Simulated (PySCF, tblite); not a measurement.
# C5H10GeO3: geometry, infrared bands and NMR shifts

Aim: predict the infrared bands and NMR shifts of C5H10GeO3 (`C[O][Ge@@]1([CH2]C=O)[CH2]C[O]1`).

Computed with tblite 0.8.0 and PySCF 2.14.0, with density-fitted response routines of our own, on a single molecule in the gas phase. Atoms are numbered from 0 throughout.

## Step 1: The molecule as given

19 atoms, charge 0, multiplicity 1; geometry from: force field or distance geometry start.

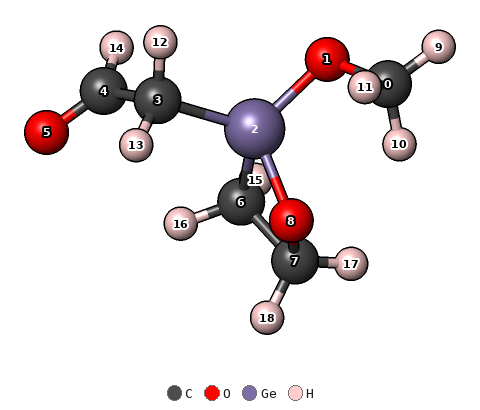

The starting geometry (carbon dark grey, oxygen red, germanium purple, hydrogen pink), atoms numbered.

## Step 2: Geometry optimisation with GFN2-xTB

Job settings and geometry (Å):

```
{"job": {"kind": "relax", "xc": "GFN2-xTB", "basis": "xTB"}, "charge": 0, "multiplicity": 1}
C      1.983100    -0.581700     1.809200
O      0.573600    -0.634800     1.809500
Ge     0.068900    -0.306200     0.166700
C     -0.862400    -1.651700    -0.810300
C     -2.310800    -1.267900    -0.788300
O     -2.895400    -1.028300    -1.844100
C     -0.640500     1.446100    -0.247000
C      0.704300     2.019300    -0.629900
O      1.200000     0.725200    -0.687900
H      2.402800    -0.694800     2.816500
H      2.226100     0.397900     1.344800
H      2.334200    -1.361800     1.110600
H     -0.805300    -2.642700    -0.293400
H     -0.479900    -1.717900    -1.862300
H     -2.823900    -1.195500     0.174500
H     -1.186000     1.953100     0.581600
H     -1.311900     1.385300    -1.137700
H      1.145400     2.676400     0.112700
H      0.667800     2.489200    -1.632700
```

On the command line:

```
> OMP_NUM_THREADS=1 python probes_run.py task.json out
```

One launch serves the whole session: the jobs run in the order shown.

Output:

```text
step      E/eV     max force
  0    -811.71308    6.487
  1    -812.53767    3.636
  2    -812.75913    2.943
  3    -812.90982    1.012
  4    -813.00444    1.142
  5    -813.05858    0.876
  6    -813.13597    0.730
  7    -813.20642    0.652
  8    -813.27533    0.820
  9    -813.31303    0.534
 10    -813.33932    0.418
 11    -813.35886    0.306
 12    -813.37422    0.280
 13    -813.38527    0.284
 14    -813.39426    0.287
 15    -813.40354    0.310
 16    -813.41412    0.253
 17    -813.42639    0.307
 18    -813.44029    0.384
 19    -813.45446    0.321
 20    -813.46769    0.274
 21    -813.48060    0.268
 22    -813.49307    0.332
 23    -813.50359    0.311
 24    -813.51164    0.247
 25    -813.51747    0.206
 26    -813.52241    0.210
 27    -813.52839    0.259
 28    -813.53544    0.215
 29    -813.54149    0.189
 30    -813.54533    0.162
 31    -813.54810    0.126
 32    -813.55076    0.141
 33    -813.55333    0.163
 34    -813.55594    0.205
 35    -813.55880    0.151
 36    -813.56391    0.181
 37    -813.56764    0.205
 38    -813.57491    0.211
 39    -813.58074    0.203
 40    -813.58613    0.174
 41    -813.58969    0.217
 42    -813.59407    0.163
 43    -813.59868    0.181
 44    -813.60297    0.144
 45    -813.60507    0.124
 46    -813.60865    0.135
 47    -813.61169    0.135
 48    -813.61576    0.189
 49    -813.61988    0.191
 50    -813.62414    0.194
 51    -813.62750    0.183
 52    -813.63077    0.129
 53    -813.63388    0.167
 54    -813.63655    0.133
 55    -813.63904    0.112
 56    -813.64104    0.107
 57    -813.64319    0.124
 58    -813.64604    0.141
 59    -813.64972    0.172
 60    -813.65391    0.154
 61    -813.65696    0.364
 62    -813.66100    0.170
 63    -813.66379    0.129
 64    -813.66730    0.218
 65    -813.66855    0.149
 66    -813.67009    0.115
 67    -813.67110    0.060
 68    -813.67183    0.069
 69    -813.67261    0.072
 70    -813.67329    0.080
 71    -813.67383    0.097
 72    -813.67446    0.068
 73    -813.67509    0.047
 74    -813.67592    0.045
 75    -813.67631    0.054
 76    -813.67687    0.051
 77    -813.67728    0.068
 78    -813.67773    0.061
 79    -813.67818    0.068
 80    -813.67872    0.052
 81    -813.67926    0.069
 82    -813.67984    0.052
 83    -813.68043    0.070
 84    -813.68113    0.077
 85    -813.68195    0.092
 86    -813.68306    0.095
 87    -813.68395    0.160
 88    -813.68537    0.092
 89    -813.68640    0.072
 90    -813.68810    0.071
 91    -813.68902    0.069
 92    -813.69061    0.076
 93    -813.69142    0.178
 94    -813.69231    0.079
 95    -813.69344    0.058
 96    -813.69415    0.062
 97    -813.69486    0.044
 98    -813.69523    0.046
 99    -813.69556    0.036
100    -813.69576    0.039
101    -813.69596    0.049
102    -813.69617    0.054
103    -813.69646    0.060
104    -813.69682    0.056
105    -813.69729    0.057
106    -813.69792    0.072
107    -813.69880    0.096
108    -813.70005    0.089
109    -813.70148    0.146
110    -813.70358    0.109
111    -813.70504    0.108
112    -813.70584    0.100
113    -813.70670    0.113
114    -813.70749    0.082
115    -813.70738    0.293
116    -813.70916    0.120
117    -813.71012    0.115
118    -813.71224    0.121
119    -813.71284    0.125
120    -813.71371    0.059
121    -813.71421    0.107
122    -813.71458    0.085
123    -813.71500    0.083
124    -813.71574    0.072
125    -813.71626    0.079
126    -813.71684    0.092
127    -813.71729    0.081
128    -813.71770    0.088
129    -813.71802    0.066
130    -813.71839    0.060
131    -813.71881    0.054
132    -813.71929    0.046
133    -813.71957    0.041
134    -813.72002    0.046
135    -813.72039    0.048
136    -813.72093    0.050
137    -813.72170    0.058
138    -813.72285    0.090
139    -813.72372    0.194
140    -813.72573    0.099
141    -813.72757    0.083
142    -813.72908    0.091
143    -813.72995    0.060
144    -813.73048    0.054
145    -813.73082    0.043
146    -813.73107    0.056
147    -813.73134    0.044
148    -813.73155    0.041
149    -813.73164    0.019
150    -813.73169    0.013
151    -813.73173    0.013
152    -813.73176    0.015
153    -813.73179    0.016
154    -813.73182    0.016
155    -813.73187    0.017
156    -813.73192    0.018
157    -813.73198    0.018
158    -813.73204    0.025
159    -813.73210    0.027
160    -813.73216    0.025
161    -813.73224    0.022
162    -813.73234    0.023
163    -813.73247    0.025
164    -813.73265    0.036
165    -813.73293    0.050
166    -813.73336    0.060
167    -813.73389    0.055
168    -813.73448    0.056
169    -813.73499    0.057
170    -813.73550    0.065
171    -813.73602    0.061
172    -813.73605    0.127
173    -813.73656    0.046
174    -813.73671    0.032
175    -813.73697    0.037
176    -813.73710    0.033
177    -813.73734    0.027
178    -813.73753    0.028
179    -813.73775    0.027
180    -813.73782    0.039
181    -813.73795    0.023
182    -813.73800    0.021
183    -813.73807    0.021
184    -813.73813    0.017
185    -813.73821    0.019
186    -813.73828    0.029
187    -813.73836    0.025
188    -813.73850    0.021
189    -813.73860    0.027
190    -813.73872    0.028
191    -813.73884    0.034
192    -813.73899    0.029
193    -813.73928    0.029
194    -813.73944    0.027
195    -813.73960    0.029
196    -813.73970    0.024
197    -813.73980    0.023
198    -813.73985    0.021
199    -813.73990    0.014
200    -813.73995    0.016
201    -813.73999    0.024
202    -813.74003    0.026
203    -813.74007    0.022
204    -813.74012    0.014
205    -813.74017    0.015
206    -813.74021    0.015
207    -813.74026    0.015
208    -813.74030    0.016
209    -813.74035    0.016
210    -813.74040    0.020
211    -813.74045    0.019
212    -813.74054    0.021
213    -813.74066    0.025
214    -813.74081    0.022
215    -813.74096    0.026
216    -813.74111    0.025
217    -813.74126    0.026
218    -813.74145    0.029
219    -813.74163    0.043
220    -813.74129    0.087
221    -813.74182    0.024
222    -813.74188    0.025
223    -813.74199    0.028
224    -813.74205    0.028
225    -813.74221    0.024
226    -813.74231    0.022
227    -813.74244    0.026
228    -813.74257    0.028
229    -813.74268    0.034
230    -813.74275    0.029
231    -813.74283    0.019
232    -813.74288    0.013
233    -813.74290    0.011
234    -813.74293    0.009
```

Hardware: 1 thread of Arm Neoverse V1, shared host.

The steps of the relaxation: (not every step is listed)

| step | energy from step 0 (eV) | largest force (eV/Å) |
| --- | --- | --- |
| 0 | 0.0000 | 6.4871 |
| 1 | -0.8246 | 3.6357 |
| 2 | -1.0461 | 2.9431 |
| 3 | -1.1967 | 1.0122 |
| 4 | -1.2914 | 1.1421 |
| 5 | -1.3455 | 0.8758 |
| 6 | -1.4229 | 0.7298 |
| 7 | -1.4933 | 0.6519 |
| 8 | -1.5623 | 0.8205 |
| 30 | -1.8323 | 0.1625 |
| 52 | -1.9177 | 0.1292 |
| 74 | -1.9628 | 0.0451 |
| 96 | -1.9811 | 0.0620 |
| 118 | -1.9992 | 0.1207 |
| 140 | -2.0127 | 0.0986 |
| 162 | -2.0193 | 0.0230 |
| 184 | -2.0250 | 0.0168 |
| 206 | -2.0271 | 0.0147 |
| 228 | -2.0295 | 0.0281 |
| 229 | -2.0296 | 0.0343 |
| 230 | -2.0297 | 0.0287 |
| 231 | -2.0298 | 0.0189 |
| 232 | -2.0298 | 0.0134 |
| 233 | -2.0298 | 0.0107 |
| 234 | -2.0299 | 0.0094 |

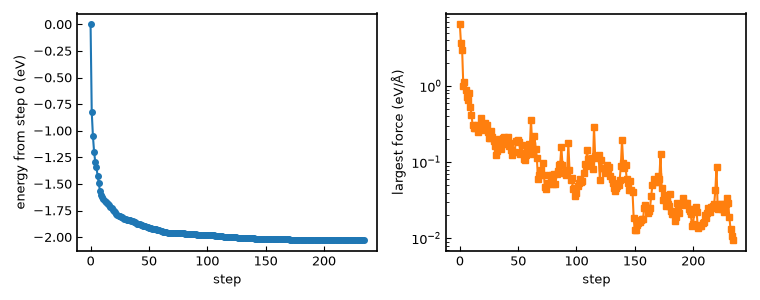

Energy and force, step by step.

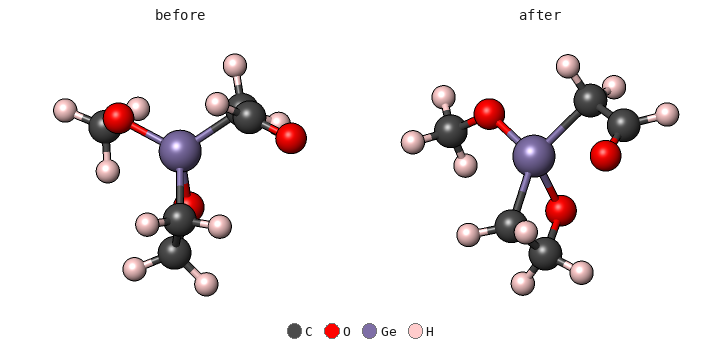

Before and after, at one scale.

Close pairs (by a distance rule), those that changed most:

| bond | before (Å) | after (Å) | change (Å) |
| --- | --- | --- | --- |
| Ge2–C3 | 1.906 | 2.032 | +0.126 |
| Ge2–C6 | 1.935 | 2.031 | +0.096 |
| Ge2–O8 | 1.753 | 1.837 | +0.084 |
| C7–O8 | 1.387 | 1.427 | +0.040 |
| C3–H13 | 1.121 | 1.088 | -0.034 |
| C6–H16 | 1.117 | 1.084 | -0.034 |
| C3–H12 | 1.119 | 1.088 | -0.031 |
| O1–Ge2 | 1.750 | 1.778 | +0.028 |

The next job starts from the end point, and lists it.

## Step 3: Vibrational analysis with GFN2-xTB

Job settings and geometry (Å):

```
{"job": {"kind": "ir", "xc": "GFN2-xTB", "basis": "xTB"}, "charge": 0, "multiplicity": 1}
C      2.156225    -0.496053     1.928928
O      0.974421    -1.019068     1.357944
Ge    -0.050783    -0.226189     0.141258
C     -1.034527    -1.850181    -0.583284
C     -2.178084    -1.344229    -1.370998
O     -2.788730    -0.350387    -1.077111
C     -0.595676     1.728888     0.210475
C      0.341275     1.899208    -0.986453
O      0.971479     0.626820    -1.123946
H      1.924001     0.142116     2.784555
H      2.734470     0.074881     1.200530
H      2.748425    -1.346845     2.268593
H     -1.393177    -2.391541     0.290248
H     -0.373401    -2.497897    -1.154453
H     -2.448459    -1.929799    -2.270301
H     -0.265102     2.252756     1.103792
H     -1.637260     1.943268     0.002802
H      1.109196     2.660240    -0.826278
H     -0.204097     2.133262    -1.903763
```

Output:

```text
mode    cm-1     km/mol
  1      28.5      2.86
  2      58.4     16.45
  3      71.0      2.76
  4      84.4      1.12
  5      91.8      0.55
  6     101.5     24.78
  7     120.3      9.21
  8     142.5      1.06
  9     167.5     10.55
 10     188.7     12.41
 11     280.4     21.32
 12     355.8      8.08
 13     450.1    135.25
 14     463.8     55.14
 15     499.2     82.68
 16     577.9     30.34
 17     669.5     75.78
 18     716.7     90.60
 19     726.4     11.04
 20     829.2     26.47
 21     892.4     12.75
 22     975.0     29.75
 23     997.1     41.09
 24    1037.0     33.04
 25    1048.2    117.20
 26    1051.8     24.96
 27    1103.3      4.04
 28    1129.3      1.35
 29    1129.5      0.81
 30    1134.4     18.27
 31    1147.4     86.54
 32    1182.7      1.55
 33    1282.8      2.83
 34    1350.3     23.25
 35    1382.5     26.62
 36    1404.3      0.71
 37    1407.7      4.81
 38    1474.6      5.52
 39    1476.9      2.09
 40    1495.5      1.73
 41    1748.5    236.74
 42    2769.4    131.16
 43    2927.3     42.37
 44    2946.0     38.96
 45    2946.8     52.52
 46    2959.5     23.37
 47    2977.2     30.92
 48    2987.6      2.99
 49    2994.2     21.20
 50    3000.2      6.08
 51    3041.7      8.62
```

Hardware: 1 thread of Arm Neoverse V1, shared host.

Which atoms move in the most intense modes:

| cm⁻¹ | km/mol | atoms |
| --- | --- | --- |
| 450 | 135.2 | Ge2 24 %, O1 23 %, O8 15 %, C3 11 % |
| 499 | 82.7 | O8 34 %, C6 27 %, Ge2 19 % |
| 670 | 75.8 | H15 38 %, H16 21 %, C6 20 % |
| 717 | 90.6 | C3 17 %, O8 16 %, H13 16 %, C6 15 % |
| 1048 | 117.2 | O1 44 %, C0 42 % |
| 1147 | 86.5 | H13 41 %, C3 33 %, C4 15 % |
| 1748 | 236.7 | C4 59 %, O5 39 % |
| 2769 | 131.2 | H14 94 % |

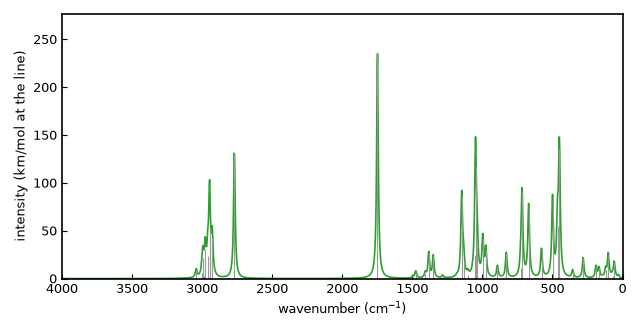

The infrared spectrum from these modes, unscaled. Lines are broadened to a width of 14 cm⁻¹ (Lorentzian).

## Step 4: Shielding tensors: PBE0/pcSseg-1

Settings changed since step 3:

```diff
@@ -1,2 +1,2 @@
-{"job": {"kind": "ir", "xc": "GFN2-xTB", "basis": "xTB"}, "charge": 0, "multiplicity": 1}
+{"job": {"kind": "nmr", "xc": "PBE0", "basis": "pcSseg-1"}, "charge": 0, "multiplicity": 1}
 C      2.156225    -0.496053     1.928928
```

Level: GIAO PBE0/pcSseg-1 NMR shielding, non-relativistic, gas phase.

Output:

```text
coarse grid: 73576 points
cycle   1  E = -2497.8961669528  dE =  5.612e-01  |g| = 1.491e+00  |ddm| = 4.012e+00
cycle   2  E = -2497.0734972241  dE =  8.227e-01  |g| = 2.551e+00  |ddm| = 2.974e+00
cycle   3  E = -2498.1956638614  dE = -1.122e+00  |g| = 3.609e-01  |ddm| = 2.288e+00
cycle   4  E = -2498.2172309279  dE = -2.157e-02  |g| = 1.434e-01  |ddm| = 3.198e-01
cycle   5  E = -2498.2201551488  dE = -2.924e-03  |g| = 5.038e-02  |ddm| = 1.200e-01
cycle   6  E = -2498.2206076310  dE = -4.525e-04  |g| = 1.155e-02  |ddm| = 4.148e-02
cycle   7  E = -2498.2206322732  dE = -2.464e-05  |g| = 2.505e-03  |ddm| = 1.148e-02
cycle   8  E = -2498.2206335066  dE = -1.233e-06  |g| = 1.023e-03  |ddm| = 2.994e-03
final grid: 156424 points
cycle   9  E = -2498.2206042424  dE =  3.694e-07  |g| = 1.803e-03  |ddm| = 2.953e-03
cycle  10  E = -2498.2206025991  dE =  1.643e-06  |g| = 3.443e-03  |ddm| = 3.595e-03
cycle  11  E = -2498.2206048909  dE = -2.292e-06  |g| = 2.766e-04  |ddm| = 2.393e-03
cycle  12  E = -2498.2206049065  dE = -1.565e-08  |g| = 3.292e-05  |ddm| = 2.116e-04
cycle  13  E = -2498.2206049067  dE = -1.937e-10  |g| = 9.783e-06  |ddm| = 2.819e-05
converged SCF energy = -2498.2206049067

GIAO shielding tensors (ppm)
atom      isotropic    diamagn.    paramagn.     s11        s22        s33       span
  0 C      131.429     243.124    -111.696    100.022    108.430    185.834     85.813
  1 O      263.216     405.180    -141.963    177.258    300.843    311.548    134.290
  2 Ge    1224.757    2757.731   -1532.974   1171.571   1220.333   1282.368    110.797
  3 C      140.354     261.109    -120.755    109.179    132.057    179.827     70.649
  4 C      -20.886     247.085    -267.971   -111.344    -52.592    101.277    212.621
  5 O     -371.062     405.261    -776.323   -990.568   -450.557    327.939   1318.508
  6 C      135.112     257.172    -122.061     67.669    158.053    179.613    111.944
  7 C      119.644     246.017    -126.372     92.371    101.456    165.106     72.735
  8 O      181.043     405.095    -224.052     65.489    155.036    322.605    257.116
  9 H       27.796      29.392      -1.597     23.415     25.235     34.737     11.322
 10 H       27.443      30.195      -2.752     22.746     25.767     33.816     11.070
 11 H       27.693      28.145      -0.452     23.007     25.287     34.786     11.780
 12 H       29.050      32.025      -2.975     25.351     28.000     33.800      8.449
 13 H       28.825      33.088      -4.263     25.702     27.053     33.720      8.018
 14 H       21.404      25.809      -4.405     18.985     19.751     25.475      6.490
 15 H       28.161      32.437      -4.276     24.983     26.272     33.228      8.244
 16 H       28.025      31.999      -3.974     24.357     25.818     33.900      9.543
 17 H       27.509      29.629      -2.121     23.443     25.624     33.460     10.017
 18 H       27.338      30.065      -2.727     23.886     25.530     32.598      8.712
```

It took 76 s on 1 thread of Arm Neoverse V1, shared host; peak memory 1 GiB.

The references, computed at this level on geometries of the same kind, shield at (ppm): 1H TMS 31.72, 13C TMS 186.9, 17O H2O 336.1, 73Ge GeMe4 1331. Their shielding less the atom's gives the shift. The references are single molecules in the gas phase, so shifts against H2O, NH3, PH3, H3PO4 or CFCl3 are not on the usual liquid scales and can be off by tens of ppm. Atoms listed in one row are averaged.

| atoms | environment | σ (ppm) | δ (ppm) |
| --- | --- | --- | --- |
| C4 | aldehyde carbonyl carbon | -20.9 | 207.8 |
| C7 | sp3 CH2 bonded to O | 119.6 | 67.3 |
| C0 | methyl carbon bonded to O | 131.4 | 55.5 |
| C6 | sp3 CH2 bonded to Ge | 135.1 | 51.8 |
| C3 | sp3 CH2 bonded to Ge, α to a carbonyl | 140.4 | 46.6 |
| H14 | hydrogen on an aldehyde carbonyl carbon | 21.40 | 10.31 |
| H18 | hydrogen on an sp3 CH2 bonded to O | 27.34 | 4.38 |
| H17 | hydrogen on an sp3 CH2 bonded to O | 27.51 | 4.21 |
| H9, H10, H11 | hydrogen on a methyl carbon bonded to O | 27.64 | 4.07 |
| H16 | hydrogen on an sp3 CH2 bonded to Ge | 28.02 | 3.69 |
| H15 | hydrogen on an sp3 CH2 bonded to Ge | 28.16 | 3.56 |
| H13 | hydrogen on an sp3 CH2 bonded to Ge, α to a carbonyl | 28.83 | 2.89 |
| H12 | hydrogen on an sp3 CH2 bonded to Ge, α to a carbonyl | 29.05 | 2.67 |
| O5 | aldehyde oxygen | -371.1 | 707.1 |
| O8 | oxygen bonded to C, Ge, in a 4-membered ring | 181.0 | 155.0 |
| O1 | oxygen bonded to C, Ge | 263.2 | 72.9 |
| Ge2 | germanium bonded to 2 C, 2 O, in a 4-membered ring | 1225 | 106 |

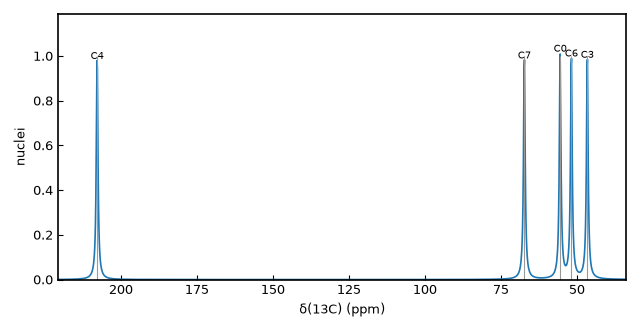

13C lines at the computed shifts, without couplings. Lines are broadened to a width of 0.64 ppm (Lorentzian).

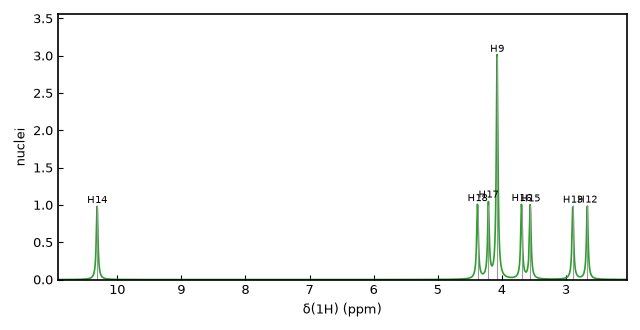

1H lines at the computed shifts, without couplings. Lines are broadened to a width of 0.03 ppm (Lorentzian).

The run also stored atomic charges by several schemes (e):

| atoms | Mulliken | IAO | Hirshfeld | ESP fit |
| --- | --- | --- | --- | --- |
| C0 | -0.01 | -0.20 | -0.05 | -0.04 |
| O1 | -0.74 | -0.60 | -0.25 | -0.51 |
| Ge2 | 1.19 | 1.22 | 0.53 | 1.08 |
| C3 | -0.54 | -0.56 | -0.15 | -0.70 |
| C4 | 0.26 | 0.27 | 0.13 | 0.63 |
| O5 | -0.37 | -0.40 | -0.22 | -0.51 |
| C6 | -0.49 | -0.51 | -0.15 | -0.71 |
| C7 | 0.11 | -0.05 | -0.02 | 0.46 |
| O8 | -0.69 | -0.65 | -0.29 | -0.65 |

Mulliken charges:

C0 -0.01; O1 -0.74; Ge2 1.19; C3 -0.54; C4 0.26; O5 -0.37; C6 -0.49; C7 0.11; O8 -0.69; H9 0.10; H10 0.10; H11 0.12; H12 0.19; H13 0.16; H14 0.09; H15 0.14; H16 0.16; H17 0.11; H18 0.11

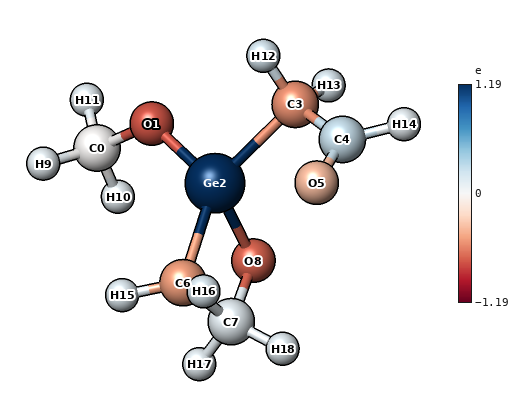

Mulliken charges, as colours on the atoms.

Mayer bond orders: C0–O1 0.90, O1–Ge2 0.85, Ge2–C3 0.86, C3–C4 0.97, C4–O5 1.97, Ge2–C6 0.91, C6–C7 0.98, C7–O8 0.92, O8–Ge2 0.83.

Ring of atoms Ge2, C6, C7, O8: NICS(0) -3.6, NICS(1) -0.9, NICS(1)zz 1.5 ppm (means of both faces).

The fields below are evaluated on a grid from the run's orbitals.

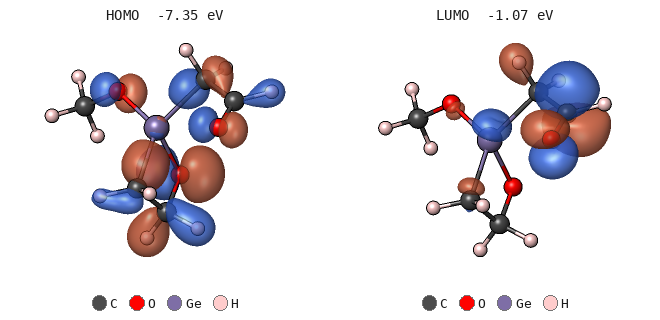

Frontier orbitals at PBE0/pcSseg-1; each surface holds 70 % of the orbital's density, blue and red mark the sign.

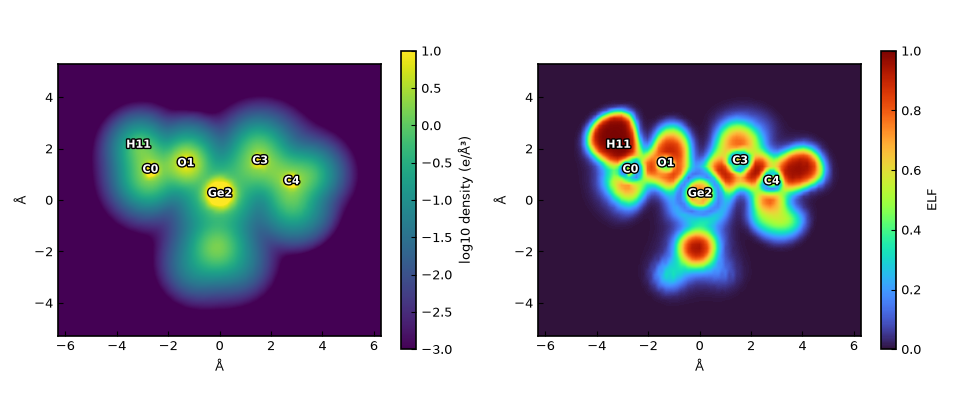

Density (left) and ELF (right) in a plane through or near 6 of the atoms.

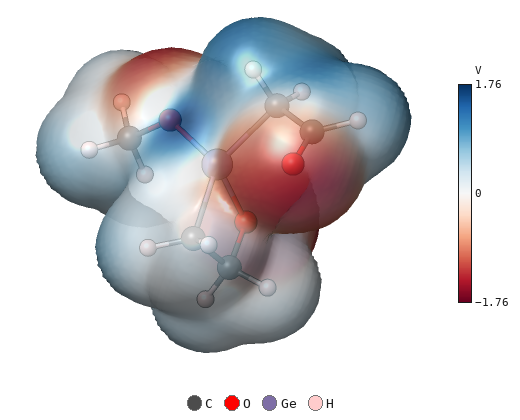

The potential that a unit positive charge feels on the 0.002 e/bohr³ surface, from -1.76 V near O8 to 1.17 V near Ge2.

## Step 5: Outcome

| quantity | value |
| --- | --- |
| strongest single infrared mode (GFN2-xTB) | 1748 cm⁻¹, 237 km/mol |
| zero-point energy (GFN2-xTB) | 88.7 kcal/mol |
| 13C shifts against TMS (PBE0/pcSseg-1) | 207.8, 67.3, 55.5, 51.8, 46.6 ppm |
| 1H shifts against TMS (PBE0/pcSseg-1, means over atoms taken as alike) | 10.31, 4.38, 4.21, 4.07, 3.69, 3.56, 2.89, 2.67 ppm |
| 17O shifts against H2O (PBE0/pcSseg-1) | 707.1, 155.0, 72.9 ppm |
| 73Ge shifts against GeMe4 (PBE0/pcSseg-1) | 106 ppm |
| surface potential, least and greatest | -1.76 V and 1.17 V |

What this shows: The optimisation took 234 steps and gained 2.030 eV; among the close pairs (by a distance rule), Ge2–C3 changed most, from 1.906 to 2.032 Å. All 51 modes are real, so the xTB geometry is a minimum. The strongest single mode, at 1748 cm⁻¹, moves mainly C4 and O5. GFN2-xTB is a fitted tight-binding method: band positions and strengths are rough. Its intensities can rank the bands wrongly. C4 (aldehyde carbonyl carbon) lies farthest downfield among carbon, at 207.8 ppm; the double bond to the heteroatom, with no lone-pair donor beside it, deshields it most. H14 (hydrogen on an aldehyde carbonyl carbon) lies farthest downfield among hydrogen, at 10.31 ppm; deshielded by the polar, anisotropic C=O bond. At PBE0/pcSseg-1: Shielding is most anisotropic at O5 (span 1319 ppm, paramagnetic term -776 ppm). By nearest atom (PBE0/pcSseg-1), the HOMO sits on O8 43 %; O1, O5 about 8 % each and the LUMO on C4 40 %; O5 28 %. Spin-orbit coupling is left out, which matters for shieldings and couplings at and beside the heavy atoms.
